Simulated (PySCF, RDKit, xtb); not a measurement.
# GeNHS: from the formula to a structure, part 3 of 3

Task: start from the formula GeNHS, draw up candidate structures, narrow them down in stages, and characterise the one that lies lowest at 298.15 K.

xtb, the unnamed code and PySCF; isolated molecules. The steps go on from the part before.

## Step 13: Density, orbitals and dipole (PBE0/def2-TZVPD)

The input, input.xyz:

```xyz
4

Ge     0.779688     1.050526     0.359688
N     -0.774591    -0.023422     0.385183
S      0.649202    -1.098547    -0.048184
H     -1.090960    -0.265096     1.330770
```

The input, calc.py:

```python
from pyscf import gto, dft

mol = gto.M(
    atom='input.xyz',
    basis='def2-tzvpd',
    verbose=3,
    charge=0,
    max_memory=3720,
)

mf = dft.RKS(mol)
mf.xc = 'pbe0'
mf = mf.density_fit(auxbasis='def2-universal-jkfit')
mf.conv_tol = 1e-09
mf.grids.level = 3
mf.max_cycle = 100
mf.kernel()
if not mf.converged:
    mf = mf.newton().run(mf.mo_coeff, mf.mo_occ)

etot = mf.e_tot
print('E = %.10f Eh' % etot)
grad = mf.nuc_grad_method().kernel()
dip = mf.dip_moment()
pop, q = mf.mulliken_pop()
```

The run is started by

```sh
$ OMP_NUM_THREADS=2 python calc.py
```

Output:

```text
converged SCF energy = -2530.10599159483
E = -2530.1059915948 Eh
--------------- DFRKS gradients ---------------
         x                y                z
0 Ge    -0.0004051402     0.0046332637     0.0007332580
1 N    -0.0016527182     0.0049257769    -0.0025091289
2 S     0.0046584648    -0.0086533076    -0.0028893559
3 H    -0.0025816919    -0.0009133569     0.0046535899
----------------------------------------------
Dipole moment(X, Y, Z, Debye):  0.62680,  1.80883,  1.38952
 ** Mulliken pop  **
pop of  0 Ge 1s           1.99962
pop of  0 Ge 2s           2.00272
pop of  0 Ge 3s           1.18223
pop of  0 Ge 4s           0.77056
pop of  0 Ge 5s           1.10040
pop of  0 Ge 6s           0.85803
pop of  0 Ge 7s           0.03497
pop of  0 Ge 2px          1.99270
pop of  0 Ge 2py          1.99269
pop of  0 Ge 2pz          1.99259
pop of  0 Ge 3px          1.48195
pop of  0 Ge 3py          1.48320
pop of  0 Ge 3pz          1.46740
pop of  0 Ge 4px          0.51609
pop of  0 Ge 4py          0.51487
pop of  0 Ge 4pz          0.52654
pop of  0 Ge 5px          0.40616
pop of  0 Ge 5py          0.44042
pop of  0 Ge 5pz          0.15375
pop of  0 Ge 6px          0.18934
pop of  0 Ge 6py          0.18372
pop of  0 Ge 6pz          0.11576
pop of  0 Ge 3dxy         1.77284
pop of  0 Ge 3dyz         1.76989
pop of  0 Ge 3dz^2        1.76980
pop of  0 Ge 3dxz         1.77013
pop of  0 Ge 3dx2-y2      1.77243
pop of  0 Ge 4dxy         0.21569
pop of  0 Ge 4dyz         0.21832
pop of  0 Ge 4dz^2        0.21899
pop of  0 Ge 4dxz         0.21856
pop of  0 Ge 4dx2-y2      0.21643
pop of  0 Ge 5dxy         0.03401
pop of  0 Ge 5dyz         0.02076
pop of  0 Ge 5dz^2        0.01870
pop of  0 Ge 5dxz         0.01513
pop of  0 Ge 5dx2-y2      0.03365
pop of  0 Ge 6dxy         0.02078
pop of  0 Ge 6dyz         0.02177
pop of  0 Ge 6dz^2        0.01096
pop of  0 Ge 6dxz         0.00958
pop of  0 Ge 6dx2-y2      0.01336
pop of  0 Ge 7dxy         0.00082
pop of  0 Ge 7dyz         0.00369
pop of  0 Ge 7dz^2        0.00099
pop of  0 Ge 7dxz         0.00354
pop of  0 Ge 7dx2-y2     -0.00152
pop of  0 Ge 4f-3         0.00961
pop of  0 Ge 4f-2         0.00382
pop of  0 Ge 4f-1         0.00347
pop of  0 Ge 4f+0         0.00290
pop of  0 Ge 4f+1         0.00241
pop of  0 Ge 4f+2         0.00479
pop of  0 Ge 4f+3         0.00984
pop of  1 N 1s            0.81949
pop of  1 N 2s            1.15162
pop of  1 N 3s            0.57536
pop of  1 N 4s            0.90445
pop of  1 N 5s            0.16191
pop of  1 N 6s           -0.00074
pop of  1 N 2px           0.45698
pop of  1 N 2py           0.44891
pop of  1 N 2pz           0.51686
pop of  1 N 3px           0.51734
pop of  1 N 3py           0.52697
pop of  1 N 3pz           0.56101
pop of  1 N 4px           0.17956
pop of  1 N 4py           0.25492
pop of  1 N 4pz           0.27759
pop of  1 N 3dxy          0.00109
pop of  1 N 3dyz          0.00040
pop of  1 N 3dz^2         0.00197
pop of  1 N 3dxz          0.00074
pop of  1 N 3dx2-y2       0.00060
pop of  1 N 4dxy          0.01108
pop of  1 N 4dyz          0.00248
pop of  1 N 4dz^2         0.01020
pop of  1 N 4dxz          0.00663
pop of  1 N 4dx2-y2       0.00808
pop of  1 N 5dxy         -0.00340
pop of  1 N 5dyz          0.00244
pop of  1 N 5dz^2        -0.00295
pop of  1 N 5dxz          0.00464
pop of  1 N 5dx2-y2      -0.00107
pop of  1 N 4f-3          0.00018
pop of  1 N 4f-2          0.00020
pop of  1 N 4f-1          0.00015
pop of  1 N 4f+0          0.00019
pop of  1 N 4f+1          0.00035
pop of  1 N 4f+2          0.00009
pop of  1 N 4f+3          0.00024
pop of  2 S 1s            2.01013
pop of  2 S 2s            0.47556
pop of  2 S 3s            1.48282
pop of  2 S 4s            1.11784
pop of  2 S 5s            0.86068
pop of  2 S 6s            0.04042
pop of  2 S 2px           1.38717
pop of  2 S 2py           1.39241
pop of  2 S 2pz           1.40192
pop of  2 S 3px           0.56037
pop of  2 S 3py           0.55677
pop of  2 S 3pz           0.55229
pop of  2 S 4px           0.26309
pop of  2 S 4py           0.29266
pop of  2 S 4pz           0.33939
pop of  2 S 5px           0.65692
pop of  2 S 5py           0.74170
pop of  2 S 5pz           0.89929
pop of  2 S 6px           0.25500
pop of  2 S 6py           0.31732
pop of  2 S 6pz           0.50108
pop of  2 S 7px           0.00521
pop of  2 S 7py           0.00022
pop of  2 S 7pz           0.01561
pop of  2 S 3dxy          0.01126
pop of  2 S 3dyz          0.00432
pop of  2 S 3dz^2         0.00403
pop of  2 S 3dxz          0.00364
pop of  2 S 3dx2-y2       0.00860
pop of  2 S 4dxy          0.02909
pop of  2 S 4dyz          0.01343
pop of  2 S 4dz^2         0.01138
pop of  2 S 4dxz          0.01212
pop of  2 S 4dx2-y2       0.02344
pop of  2 S 5dxy          0.00185
pop of  2 S 5dyz         -0.00148
pop of  2 S 5dz^2         0.00106
pop of  2 S 5dxz          0.00295
pop of  2 S 5dx2-y2      -0.00458
pop of  2 S 4f-3          0.00273
pop of  2 S 4f-2          0.00189
pop of  2 S 4f-1          0.00117
pop of  2 S 4f+0          0.00119
pop of  2 S 4f+1          0.00135
pop of  2 S 4f+2          0.00091
pop of  2 S 4f+3          0.00319
pop of  3 H 1s            0.26251
pop of  3 H 2s            0.40110
pop of  3 H 3s            0.04316
pop of  3 H 2px           0.01045
pop of  3 H 2py           0.00905
pop of  3 H 2pz           0.01827
pop of  3 H 3px          -0.00946
pop of  3 H 3py           0.00587
pop of  3 H 3pz           0.01125
 ** Mulliken atomic charges  **
charge of    0Ge =      0.40813
charge of    1N =     -0.39656
charge of    2S =     -0.25938
charge of    3H =      0.24782
```

Run time: 11 s. Hardware: 2 threads of Arm Neoverse V1, shared host; peak memory 1.2 GiB.

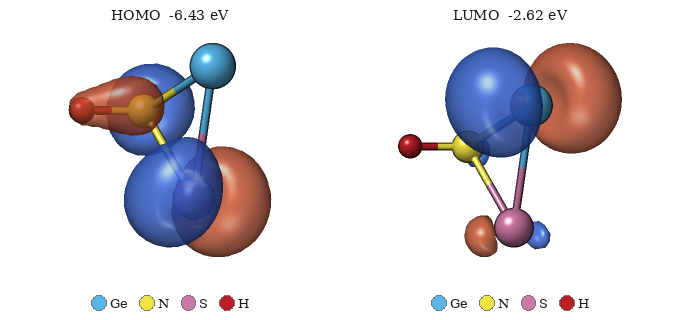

Frontier orbitals of this run, surfaces at ±0.2 Å^-3/2.

## Step 14: Electronic excitations (TD-PBE0/def2-SVPD)

An in-house driver calls PySCF's response routines at TD-PBE0/def2-SVPD; it has no typed input.

Output:

```text
coarse grid: 21328 points
cycle   1  E = -2529.5920969957  dE = -3.944e-01  |g| = 4.706e-01  |ddm| = 2.475e+00
cycle   2  E = -2529.4370095459  dE =  1.551e-01  |g| = 8.743e-01  |ddm| = 1.796e+00
cycle   3  E = -2529.6438286383  dE = -2.068e-01  |g| = 9.489e-02  |ddm| = 1.142e+00
cycle   4  E = -2529.6461760284  dE = -2.347e-03  |g| = 2.862e-02  |ddm| = 1.471e-01
cycle   5  E = -2529.6463777161  dE = -2.017e-04  |g| = 1.762e-02  |ddm| = 5.059e-02
cycle   6  E = -2529.6464601832  dE = -8.247e-05  |g| = 3.347e-03  |ddm| = 2.151e-02
cycle   7  E = -2529.6464629949  dE = -2.812e-06  |g| = 4.990e-04  |ddm| = 5.142e-03
final grid: 41152 points
cycle   8  E = -2529.6464645327  dE = -7.856e-08  |g| = 4.942e-04  |ddm| = 1.752e-03
cycle   9  E = -2529.6464644472  dE =  8.551e-08  |g| = 7.544e-04  |ddm| = 1.530e-03
cycle  10  E = -2529.6464646130  dE = -1.658e-07  |g| = 7.775e-05  |ddm| = 9.582e-04
cycle  11  E = -2529.6464646155  dE = -2.486e-09  |g| = 2.128e-05  |ddm| = 1.564e-04
cycle  12  E = -2529.6464646158  dE = -2.783e-10  |g| = 2.129e-05  |ddm| = 8.247e-05
converged SCF energy = -2529.6464646158

Static polarisability (au): isotropic 57.847, principal 45.534 53.620 74.386

Singlet excitations
state   eV       nm        f      main configurations
  1   2.5860    479.4   0.00318   H->L 0.98
  2   3.9579    313.3   0.00436   H-1->L 0.92
  3   4.1302    300.2   0.00291   H->L+2 0.94
  4   4.3519    284.9   0.01414   H->L+1 0.94
  5   4.5693    271.3   0.03312   H-2->L 0.92
  6   5.7430    215.9   0.00124   H-3->L 0.47, H-1->L+2 0.45
  7   5.8164    213.2   0.00312   H-1->L+1 0.37, H-1->L+2 0.29, H-3->L 0.28
  8   5.9099    209.8   0.02121   H->L+3 0.51, H->L+4 0.43

Triplet excitations (Tamm-Dancoff, eV): 2.0612 3.1889 3.4169
```

Run time: 3.6 s. Hardware: 2 threads of Arm Neoverse V1, shared host; peak memory 0.3 GiB.

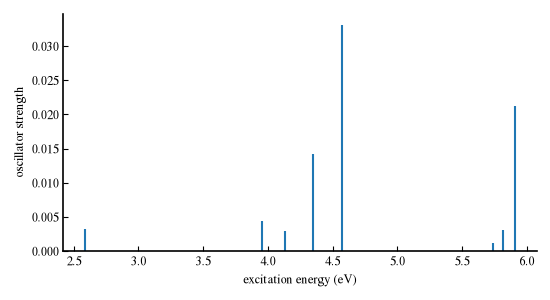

Vertical excitations as sticks.

The roots found:

```
excited state  energy (eV)  strength
            1        2.586    0.0032
            2        3.958    0.0044
            3        4.130    0.0029
            4        4.352    0.0141
            5        4.569    0.0331
            6        5.743    0.0012
            7        5.816    0.0031
            8        5.910    0.0212
```

## Step 15: NMR shieldings (GIAO PBE0/pcSseg-1)

An in-house driver calls PySCF's response routines at GIAO PBE0/pcSseg-1; it has no typed input.

Output:

```text
coarse grid: 21328 points
cycle   1  E = -2529.7335433375  dE = -4.361e-01  |g| = 8.896e-01  |ddm| = 2.162e+00
cycle   2  E = -2529.4973088656  dE =  2.362e-01  |g| = 1.257e+00  |ddm| = 1.632e+00
cycle   3  E = -2529.7949536067  dE = -2.976e-01  |g| = 2.577e-01  |ddm| = 1.365e+00
cycle   4  E = -2529.8169248218  dE = -2.197e-02  |g| = 6.561e-02  |ddm| = 3.931e-01
cycle   5  E = -2529.8176981952  dE = -7.734e-04  |g| = 4.153e-02  |ddm| = 9.951e-02
cycle   6  E = -2529.8181155120  dE = -4.173e-04  |g| = 7.554e-03  |ddm| = 3.593e-02
cycle   7  E = -2529.8181276700  dE = -1.216e-05  |g| = 1.178e-03  |ddm| = 8.974e-03
cycle   8  E = -2529.8181283583  dE = -6.884e-07  |g| = 4.810e-04  |ddm| = 2.494e-03
final grid: 41152 points
cycle   9  E = -2529.8181425859  dE = -9.636e-09  |g| = 6.682e-04  |ddm| = 1.615e-03
cycle  10  E = -2529.8181422042  dE =  3.817e-07  |g| = 1.375e-03  |ddm| = 2.236e-03
cycle  11  E = -2529.8181427277  dE = -5.234e-07  |g| = 1.425e-04  |ddm| = 1.383e-03
cycle  12  E = -2529.8181427328  dE = -5.130e-09  |g| = 4.545e-05  |ddm| = 1.592e-04
cycle  13  E = -2529.8181427334  dE = -6.548e-10  |g| = 1.832e-05  |ddm| = 6.639e-05
converged SCF energy = -2529.8181427334

GIAO shielding tensors (ppm)
atom      isotropic    diamagn.    paramagn.     s11        s22        s33       span
  0 Ge     908.036    2756.083   -1848.047   -128.078    638.520   2213.666   2341.743
  1 N      205.557     317.267    -111.710     66.420    227.799    322.453    256.033
  2 S      362.936    1054.677    -691.742   -123.329    243.386    968.751   1092.080
  3 H       29.928      30.714      -0.786     20.768     26.691     42.324     21.556
```

It took 2.9 s on 2 threads of Arm Neoverse V1, shared host; peak memory 0.31 GiB.

Isotropic shieldings (absolute, not shifts):

```
atoms  shielding (ppm)
  Ge1            908.0
   N2            205.6
   S3            362.9
   H4            29.93
```

## Step 16: The cation at the same geometry (PBE0/def2-TZVPD)

input.xyz: that of step 13 with these lines changed.

```diff
@@ -1,3 +1,3 @@
 4
-
+GeHNS
 Ge     0.779688     1.050526     0.359688
```

The input, input.py:

```python
from pyscf import gto, dft

mol = gto.M(
    atom='input.xyz',
    verbose=3,
    charge=1,
    spin=1,
    max_memory=3720,
    basis='def2-tzvpd',
)

mf = dft.UKS(mol, xc='pbe0')
mf = mf.density_fit(auxbasis='def2-universal-jkfit')
mf.conv_tol = 1e-09
mf.max_cycle = 100
mf.grids.level = 3
mf.kernel()
if not mf.converged:
    mf = mf.newton().run(mf.mo_coeff, mf.mo_occ)
for _ in range(3):
    mo, _, stable, _ = mf.stability(return_status=True)
    if stable:
        break
    mf.kernel(mf.make_rdm1(mo, mf.mo_occ))

energy = mf.e_tot
print('Final energy', energy)
```

The run is started by

```sh
$ OMP_NUM_THREADS=2 python input.py
```

Output:

```text
WARN: HOMO -0.258129708026376 >= LUMO -0.258129708026376

converged SCF energy = -2529.79119059891  <S^2> = 0.76702625  2S+1 = 2.0169544
<class 'pyscf.df.df_jk.DFUKS'> wavefunction is stable in the internal stability analysis
Final energy -2529.7911905989076
```

Wall time 2 min (2 threads of Arm Neoverse V1, shared host); peak memory 0.58 GiB.

## Step 17: The anion at the same geometry (PBE0/def2-TZVPD)

The input, run.py:

```python
from pyscf import gto, dft

molecule = gto.M(
    atom=[
    ('Ge', (0.779688, 1.050526, 0.359688)),
    ('N', (-0.774591, -0.023422, 0.385183)),
    ('S', (0.649202, -1.098547, -0.048184)),
    ('H', (-1.090960, -0.265096, 1.330770)),
],
    verbose=3,
    charge=-1,
    basis='def2-tzvpd',
    max_memory=3720,
    spin=1,
)

mf = dft.UKS(molecule)
mf.xc = 'pbe0'
mf = mf.density_fit(auxbasis='def2-universal-jkfit')
mf.max_cycle = 100
mf.conv_tol = 1e-09
mf.grids.level = 3
mf.kernel()
if not mf.converged:
    mf = mf.newton().run(mf.mo_coeff, mf.mo_occ)
for _ in range(3):
    mo, _, stable, _ = mf.stability(return_status=True)
    if stable:
        break
    mf.kernel(mf.make_rdm1(mo, mf.mo_occ))

etot = mf.e_tot
print('E(%s) = %.9f' % ('PBE0', etot))
```

The run is started by

```sh
$ OMP_NUM_THREADS=2 python run.py
```

Output:

```text
WARN: HOMO -0.101191156351385 >= LUMO -0.101191156351385

converged SCF energy = -2530.13419687503  <S^2> = 0.7555158  2S+1 = 2.0055082
<class 'pyscf.df.df_jk.DFUKS'> wavefunction is stable in the internal stability analysis
E(PBE0) = -2530.134196875
```

It took 1.8 min on 2 threads of Arm Neoverse V1, shared host; peak memory 0.58 GiB.

## Step 18: The triplet at the same geometry (PBE0/def2-TZVPD)

The input, calc.py:

```python
from pyscf import gto, dft

mol = gto.Mole()
mol.atom = [
    ('Ge', (0.779688, 1.050526, 0.359688)),
    ('N', (-0.774591, -0.023422, 0.385183)),
    ('S', (0.649202, -1.098547, -0.048184)),
    ('H', (-1.090960, -0.265096, 1.330770)),
]
mol.spin = 2
mol.charge = 0
mol.verbose = 3
mol.basis = 'def2-tzvpd'
mol.max_memory = 3720
mol.build()

ks = dft.UKS(mol, xc='pbe0')
ks = ks.density_fit(auxbasis='def2-universal-jkfit')
ks.grids.level = 3
ks.max_cycle = 100
ks.conv_tol = 1e-09
ks.kernel()
if not ks.converged:
    ks = ks.newton().run(ks.mo_coeff, ks.mo_occ)
for _ in range(3):
    mo, _, stable, _ = ks.stability(return_status=True)
    if stable:
        break
    ks.kernel(ks.make_rdm1(mo, ks.mo_occ))

energy = ks.e_tot
print('Final energy', energy)
```

The run is started by

```sh
$ OMP_NUM_THREADS=2 python calc.py
```

Output:

```text
WARN: HOMO -0.101191156351385 >= LUMO -0.258129708026376

WARN: HOMO -0.167020555143544 >= LUMO -0.193669965521075

WARN: HOMO -0.155175238905279 >= LUMO -0.183944328477665

WARN: HOMO -0.160192093242699 >= LUMO -0.178181589106877

WARN: HOMO -0.159317172780021 >= LUMO -0.17947929239854

WARN: HOMO -0.158823536240305 >= LUMO -0.178862480181401

WARN: HOMO -0.159147882143891 >= LUMO -0.178024757557388

WARN: HOMO -0.159249332370187 >= LUMO -0.178142179772202

WARN: HOMO -0.159137717469001 >= LUMO -0.177950033500856

WARN: HOMO -0.159158071311822 >= LUMO -0.17800217751261

WARN: HOMO -0.159164606978628 >= LUMO -0.177991797050993

WARN: HOMO -0.15916060279671 >= LUMO -0.17799787065136

WARN: HOMO -0.159161932860513 >= LUMO -0.177999751962048

WARN: HOMO -0.159163246520016 >= LUMO -0.177994307626868

WARN: HOMO -0.159163094416641 >= LUMO -0.177996500813691

WARN: HOMO -0.159163068307798 >= LUMO -0.177995568343434

converged SCF energy = -2530.02877921112  <S^2> = 2.0125536  2S+1 = 3.0083574
<class 'pyscf.df.df_jk.DFUKS'> wavefunction is stable in the internal stability analysis
Final energy -2530.0287792111158
```

Wall time 2 min (2 threads of Arm Neoverse V1, shared host); peak memory 0.58 GiB.

## Step 19: Stability of the closed-shell solution (PBE0/def2-SVP)

The input, run.py:

```python
from pyscf import gto, dft

mol = gto.M(
    atom='''
Ge   0.779688   1.050526   0.359688
N   -0.774591  -0.023422   0.385183
S    0.649202  -1.098547  -0.048184
H   -1.090960  -0.265096   1.330770
''',
    max_memory=3720,
    spin=0,
    basis='def2-svp',
    verbose=3,
)

mf = dft.RKS(mol)
mf.xc = 'pbe0'
mf = mf.density_fit(auxbasis='def2-universal-jkfit')
mf.max_cycle = 100
mf.grids.level = 3
mf.kernel()
if not mf.converged:
    mf = mf.newton().run(mf.mo_coeff, mf.mo_occ)

etot = mf.e_tot
print('E = %.10f Eh' % etot)
mo_i, mo_e, stable_i, stable_e = mf.stability(internal=True, external=True, return_status=True)
print('stable: internal', stable_i, 'external', stable_e)
```

The run is started by

```sh
$ OMP_NUM_THREADS=2 python run.py
```

Output:

```text
converged SCF energy = -2529.63140722698
E = -2529.6314072270 Eh
<class 'pyscf.df.df_jk.DFRKS'> wavefunction is stable in the internal stability analysis
<class 'pyscf.df.df_jk.DFRKS'> wavefunction is stable in the real -> complex stability analysis
<class 'pyscf.df.df_jk.DFRKS'> wavefunction is stable in the RHF/RKS -> UHF/UKS stability analysis
stable: internal True external True
```

It took 22 s on 2 threads of Arm Neoverse V1, shared host; peak memory 0.38 GiB.

## Step 20: Summary of results

The summary covers parts 1 to 3.

```
                                           quantity                                                                                                                             value
                             lowest structure found                                                                                                          [NH]1[S][Ge]1 ‡, singlet
                                      next finalist                                                                                  [NH]=[Ge]=[S], singlet, 0.5 kcal/mol higher in G
          share at equilibrium, among the finalists                                                                                                                            70.3 %
                                             funnel  23 starts, 11 minima at GFN2-xTB from these starts (15 with those found later), 7 screening runs, 1 rescued, 3 relaxed, 3 ranked
              lowest excitation (TD-PBE0/def2-SVPD)                                                                                                               2.59 eV (f = 0.003)
       strongest of the states computed, same level                                                                                                               4.57 eV (f = 0.033)
lowest triplet excitation, same level, Tamm-Dancoff                                                                                                                           2.06 eV
```

**Reading.** The lowest structure found is `[NH]1[S][Ge]1` ‡. Its margin of 0.5 kcal/mol is inside the likely error of CCSD(T)/def2-TZVP with harmonic terms (about 2 kcal/mol), so the order of the first two is not settled. GFN2-xTB, PBE0-D4/def2-SVP and HF/def2-TZVP already put its bonding pattern lowest among the structures in one piece; HF/STO-3G favours the singlet [SH][N][Ge] ‡; r2SCAN-D4/def2-SVP and MP2/def2-TZVP favour the singlet [NH]=[Ge]=[S]. A large T1 diagnostic among the finalists warns that one reference determinant may not suffice. It concerns: the finalist [SH][N][Ge] ‡ (singlet). Lowest found is not proven lowest: the search is finite, and each finalist counts with one conformer. The lowest isomer need not be the one that is made and kept in a bottle, which depends on barriers.

‡ marks the bonded skeleton alone, with all bonds drawn single: no Lewis structure was assigned that passes a check against the bond lengths.
